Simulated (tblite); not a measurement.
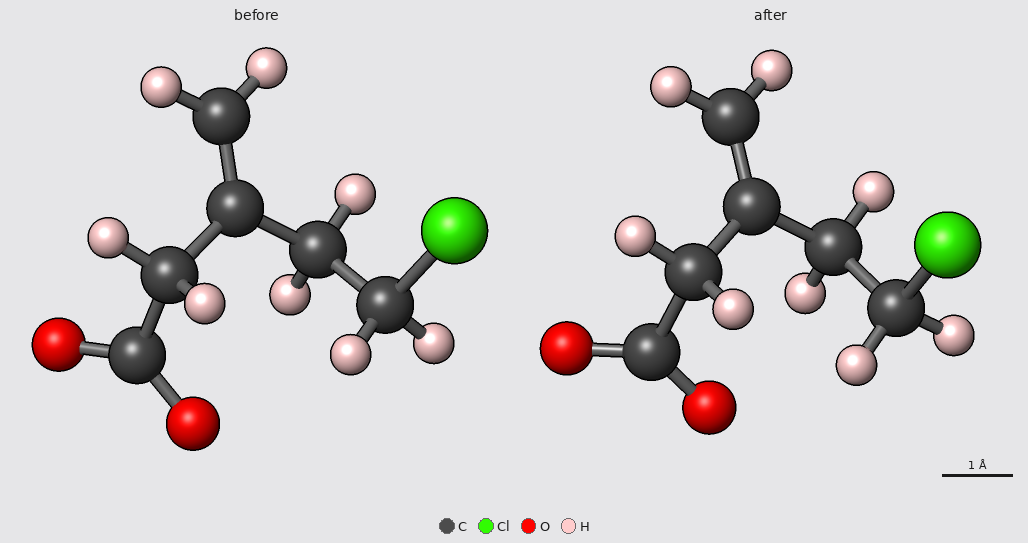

The structure of C6H8ClO2 (charge −1) before (left) and after (right) a relaxation, at one scale.

A ball-and-stick model, seen face on.

The calculation used GFN2-xTB geometry optimisation, gas phase in tblite 0.8.0. 

**What changed between the two?**

The energy falls by 22.8 kJ/mol in 89 geometry steps. The Cl atom moves most after the best rigid fit: 0.48 Å. By element the largest moves are Cl 0.48 Å, O 0.44 Å, H 0.29 Å, C 0.17 Å. Among the contacts that change: C–C 1.532 → 1.623 Å, C–C 1.525 → 1.476 Å, C–O 1.273 → 1.235 Å, C–O 1.256 → 1.228 Å. Bond angles that change, for instance: H–C–H 105.3° → 109.2°, C–C–H 109.1° → 105.5°, C–C–H 109.1° → 112.1°.

Run time: the GFN2-xTB geometry optimisation behind this (17 atoms in its input) took 1.2 s of wall time on one thread of Intel Xeon, with a peak memory of 0.18 GiB. The host was shared with other jobs, which can slow a run.
